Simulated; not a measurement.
# Single-point calculation, with input and output: ErSi₂

- system: ErSi₂ (P6/mmm, 3 atoms in the cell)
- method: DFT, PBE, plane waves, PAW, Ueff = 6 eV on Er f

The structure was built on a prototype by a generator; it need not be a known phase. The run did not end well. Figures and captions count atoms from 1; the log counts them from 0 in places.

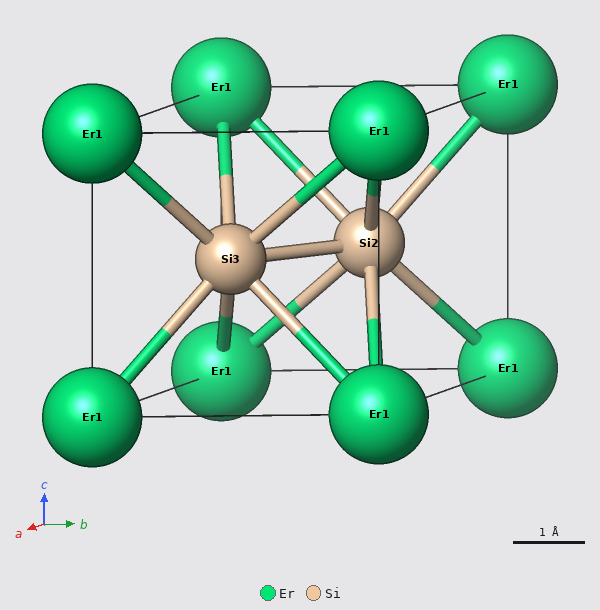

*The structure (ball-and-stick view of the cell of the calculation, seen slightly off an axis; atoms are numbered from 1 in the order of the input). An atom can appear more than once, as a periodic image.*

Near neighbours in the periodic cell (some may lie outside the picture): Er has 12 Si at 3.12 Å; Si has 6 Er at 3.12 Å and 3 Si at 2.35 Å.

**The input**
```yaml
crystal:
  lattice:
    - [4.070346314309, -2.886749748442e-11, 0.0]
    - [-2.03517315713, 3.525023310407, 0.0]
    - [0.0, 0.0, 4.0893752132]
  atoms:
    - { symbol: Er, position: [0.0, 0.0, 0.0], spin: 3.0 }
    - { symbol: Si, position: [0.3333333333333, 0.6666666666667, 0.5] }
    - { symbol: Si, position: [0.6666666666667, 0.3333333333333, 0.5] }
basis:
  ecutwfc: "14.7 Ry"
  ecutrho_ratio: 4
kpoints:
  mp_grid: { grid: [8, 8, 8] }
hamiltonian:
  xc: pbe
  hubbard: { sites: [{ species: Er, l: f, u_eff: 6.0 }] }
scf:
  occupations: { method: gaussian, width: 0.05 }
  eigensolver: { kind: davidson }
output:
  forces: true
  stress: true
  write_density: true
  write_potential: true
  elf: true
  volumetric_format: npy
magnetization:
  spin_polarized: true
```

Machine: 2 threads of Arm Neoverse V2, 24 GiB of memory available, shared host.

Command:
```bash
dft run input.yaml --threads 2 --pin off --max-ram 2662MiB --backend cpu --events-out ev --progress --plain --runs-dir out
```

**Output**
```
Warning: basis.ecutwfc = 200.00368890801178 eV is below the records' recommended 420 eV, and the density's cutoff is lower with it unless basis.ecutrho_ratio is high enough to keep the records' density cutoff: compare with a run at a higher cutoff
Warning: basis.ecutrho_ratio = 4 (ecutrho = 800.0147556320471 eV) is below the records' recommended 1680 eV
Er: projections on atomic orbitals take those of the free atom [Kr 4d10] 4f12 5s2 5p6 5d0 6s2, of charge +0.00 (hamiltonian.pseudopotentials.projection_atoms); the dataset's partial waves leave at most 1.3e-4 of an orbital's norm unspanned inside its sphere
Si: projections on atomic orbitals take those of the free atom [Ne] 3s2 3p2, of charge +0.00 (hamiltonian.pseudopotentials.projection_atoms); the dataset's partial waves leave at most 6.1e-8 of an orbital's norm unspanned inside its sphere
Engine: dft, aarch64-unknown-linux-gnu
Pseudopotentials: kind: paw
Pseudopotential: Er, paw, valence charge 22, recommended cutoff 420 eV (normal), Er.paw
Pseudopotential: Si, paw, valence charge 4, recommended cutoff 420 eV (normal), Si.paw
Functional definition: PBE
  parameter kappa = 0.804
  parameter beta = 0.06672455060314922
  exchange = pbe_x(kappa = kappa, mu = beta*pi^2/3)
  correlation = pbe_c(beta = beta)
davidson cushion auto → off  (block headroom 4 ≥ Hubbard manifold empty extent 2; pin scf.eigensolver.cushion to override)
Crystal: 3 atoms, lattice volume = 58.675 Å³
Basis set: ecut = 200.00368890801178 eV, 393 PW (Γ), exchange–correlation on 40×40×40 points (8 copies of the dense FFT grid, shifted against one another)
Bands: 24, of which v1, the nominal top of the filled ones, is band 15 counted from 1 (14 counted from 0)
Symmetry: 24 space group operations
Space group: P6/mmm (ITA 191), of the structure as read, at distance tolerance 3.9e-5 Å
Magnetic group: BNS 191.233 (UNI 1463), of the structure as read, at distance tolerance 3.9e-5 Å
k-points: 50 of 512
Non-local potential: Er, projectors of the file, l = 0: 3, l = 1: 2, l = 2: 2, l = 3: 3
Non-local potential: Si, projectors of the file, l = 0: 2, l = 1: 2, l = 2: 2
PAW form: soft (Blöchl's): semilocal exchange-correlation on the pseudo side does not see the compensation charge
PAW one-centre angular grid: Er, 590 points (default); XC on 64 Gauss nodes
PAW one-centre angular grid: Si, 110 points (default); XC on 64 Gauss nodes
Initial density: superposition of atomic densities (chi_scale 0.1, normalization cell, long waves kept (reshape's long-wave potential 0.00 eV rms))
Initial wavefunctions: pseudopotential atomic-orbital guess
Functional: x = pbe(κ = 0.804, μ = 0.2195149727645171), c = pbe(β = 0.06672455060314922)
SCF iter   1: F=—  HF=-13352.780514 eV  |F-HF|=—  |Δ(HF+E_count)|=         —  Δρ=7.46e-2 (↑2.13e-2 ↓7.46e-2)  dr2=3.11e0  dr2_m=4.93e-1  M=3.020 μB ∫|m|=3.036 μB  β_m=0.30  ethr=1.00e-1  ⟨swp⟩=4.5  Hψ=7363  notcnv=0
preconditioner: auto → Kerker (q_TF=auto, 2.440 Å⁻¹)  [metal: Δε(μ)=0.036 eV  Ē_g=12.074 eV  σ=0.050 eV  W_gap=0.35  n_scr=20 (ndim 8)  ℏωp=25.7 eV  f_vac=0.000  D(μ)=1.49/eV (n_scr^D=8)]
spin=Collinear: Kerker preconditioning applied to the charge; magnetization (m = ρ↑ − ρ↓) channel mixes plain (no charge-response kernel on spin).
SCF iter   2: F=—  HF=-13349.253584 eV  |F-HF|=—  |Δ(HF+E_count)|=    3.53e0  Δρ=2.27e-2 (↑1.48e-2 ↓2.27e-2)  dr2=1.86e-1  dr2_m=1.08e-1  M=2.872 μB ∫|m|=2.883 μB  β_m=0.39  ethr=1.04e-2  ⟨swp⟩=3.1  Hψ=6272  notcnv=0
SCF iter   3: F=—  HF=-13349.212131 eV  |F-HF|=—  |Δ(HF+E_count)|=   4.15e-2  Δρ=1.81e-2 (↑1.40e-2 ↓1.81e-2)  dr2=5.42e-1  dr2_m=3.88e-3  M=2.689 μB ∫|m|=2.706 μB  β_m=0.69  ethr=6.20e-4  ⟨swp⟩=4.1  Hψ=6962  notcnv=0  defer=8
SCF iter   4: F=—  HF=-13349.415406 eV  |F-HF|=—  |Δ(HF+E_count)|=   2.03e-1  Δρ=8.14e-3 (↑7.66e-3 ↓8.14e-3)  dr2=1.43e-1  dr2_m=1.37e-4  M=2.600 μB ∫|m|=2.613 μB  β_m=0.73  ethr=6.20e-4  ⟨swp⟩=4.1  Hψ=7122  notcnv=0  defer=4
SCF iter   5: F=—  HF=-13349.455699 eV  |F-HF|=—  |Δ(HF+E_count)|=   4.03e-2  Δρ=3.73e-3 (↑1.92e-3 ↓3.73e-3)  dr2=2.32e-2  dr2_m=5.52e-4  M=2.543 μB ∫|m|=2.560 μB  β_m=0.86  ethr=4.75e-4  ⟨swp⟩=3.4  Hψ=6764  notcnv=0  defer=3
SCF iter   6: F=—  HF=-13349.503867 eV  |F-HF|=—  |Δ(HF+E_count)|=   4.82e-2  Δρ=1.88e-3 (↑8.20e-4 ↓1.88e-3)  dr2=1.83e-3  dr2_m=8.78e-4  M=2.494 μB ∫|m|=2.523 μB  β_m=0.93  ethr=7.74e-5  ⟨swp⟩=3.7  Hψ=6951  notcnv=0  defer=5
SCF iter   7: F=—  HF=-13349.548736 eV  |F-HF|=—  |Δ(HF+E_count)|=   4.49e-2  Δρ=3.65e-3 (↑4.23e-4 ↓3.65e-3)  dr2=8.09e-3  dr2_m=1.95e-3  M=2.450 μB ∫|m|=2.495 μB  β_m=0.93  ethr=6.10e-6  ⟨swp⟩=3.3  Hψ=5652  notcnv=0  defer=2
SCF iter   8: F=—  HF=-13349.562114 eV  |F-HF|=—  |Δ(HF+E_count)|=   1.34e-2  Δρ=1.41e-3 (↑2.17e-4 ↓1.41e-3)  dr2=1.45e-3  dr2_m=2.87e-4  M=2.438 μB ∫|m|=2.486 μB  β_m=0.97  ethr=6.10e-6  ⟨swp⟩=3.6  Hψ=6460  notcnv=0  defer=2
SCF iter   9: F=—  HF=-13349.562407 eV  |F-HF|=—  |Δ(HF+E_count)|=   2.93e-4  Δρ=1.35e-3 (↑1.47e-4 ↓1.35e-3)  dr2=1.15e-3  dr2_m=2.58e-4  M=2.438 μB ∫|m|=2.486 μB  β_m=0.78  ethr=4.83e-6  ⟨swp⟩=2.0  Hψ=4151  notcnv=0  defer=1
SCF iter  10: F=—  HF=-13349.568992 eV  |F-HF|=—  |Δ(HF+E_count)|=   6.58e-3  Δρ=4.91e-5 (↑1.39e-5 ↓4.91e-5)  dr2=1.83e-6  dr2_m=3.99e-7  M=2.431 μB ∫|m|=2.481 μB  β_m=0.89  ethr=3.83e-6  ⟨swp⟩=3.1  Hψ=5742  notcnv=0  defer=2
```

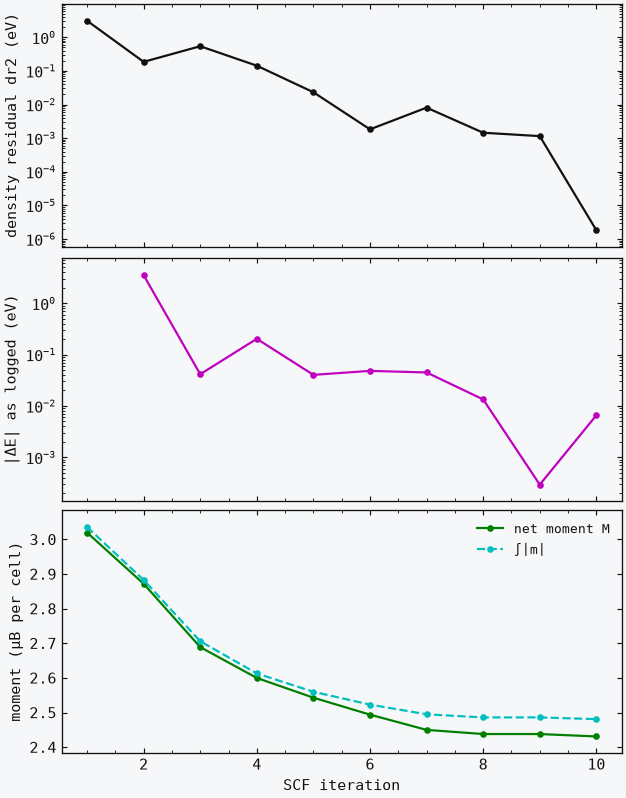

*Convergence of the self-consistent field: density residual dr2, size of the energy change and magnetic moment against the SCF iteration.*

The run ended after 10 iterations. The net moment goes from 3.0 to 2.4 μB per cell.

**What the run reported**

```json
{"quantity": "outcome", "value": "stopped at the time limit"}
{"quantity": "space group (tolerance 0.01 Å)", "value": "P6/mmm (191)"}
{"quantity": "wall time", "value": "39 s (CPU time 73 s)"}
{"quantity": "peak memory", "value": "0.28 GiB"}
```

Settings chosen away from the usual ones: basis.ecutwfc = "14.7 Ry", scf.eigensolver.kind = "davidson". The run was cut off by its time limit, so the output is incomplete. Warnings of the run: the cutoff is below the recommended one.
